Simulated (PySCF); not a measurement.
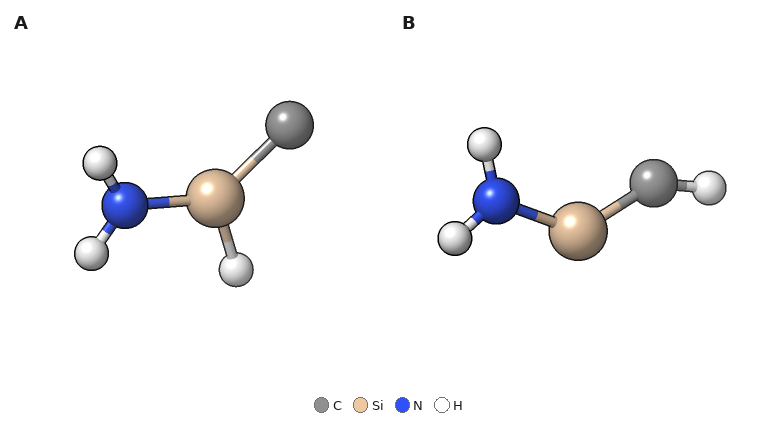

2 stationary structures of one formula. Geometries: PBE0-D4/def2-TZVP. Electronic energies: RHF-CCSD(T) (frozen core)/def2-TZVPP (PySCF 2.14.0), without zero-point energy. No frequency run is at hand to confirm each as a minimum.

Question: Rank them by energy, lowest first.

Answer: B is lowest (Cs); A lies 47.3 kcal/mol above it (Cs).

Give E(B) − E(A) in kcal/mol at these levels too: PBE0-D4/def2-TZVPP; r2SCAN-D4/def2-TZVPP; ωB97M-V/def2-TZVPP; PBE-D4/def2-TZVPP; B3LYP-D4/def2-TZVPP; PBE0-D4/def2-TZVP; RHF-CCSD(T) (frozen core)/def2-TZVPP.

| level | E(B) − E(A) (kcal/mol) |
| --- | --- |
| PBE0-D4/def2-TZVPP | −47.0 |
| r2SCAN-D4/def2-TZVPP | −49.3 |
| ωB97M-V/def2-TZVPP | −42.3 |
| PBE-D4/def2-TZVPP | −50.5 |
| B3LYP-D4/def2-TZVPP | −45.0 |
| PBE0-D4/def2-TZVP | −46.8 |
| RHF-CCSD(T) (frozen core)/def2-TZVPP | −47.3 |

Cost: 14 timed runs behind this (inputs of 6 atoms) needed 6.8 s to 5.8 min of wall time each (median 17 s), on 2 threads of virtual AMD Turin. The hosts were shared with other jobs, which can slow a run.
